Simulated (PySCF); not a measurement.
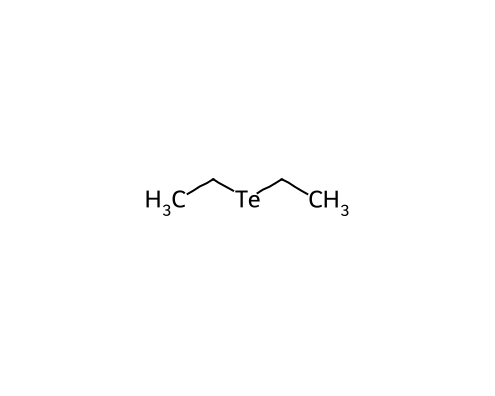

Figure drawn from computed geometries.

A structural formula.

### Write the SMILES.

CC[Te]CC

### Give the formula, hydrogens included.

C4H10Te.

The PBE0-D3(BJ)/def2-SVP geometry optimisation behind this (15 atoms in its input) took 72 s (wall time) on one thread of Arm Neoverse N1, with a peak memory of 0.47 GiB. The host was shared with other jobs.
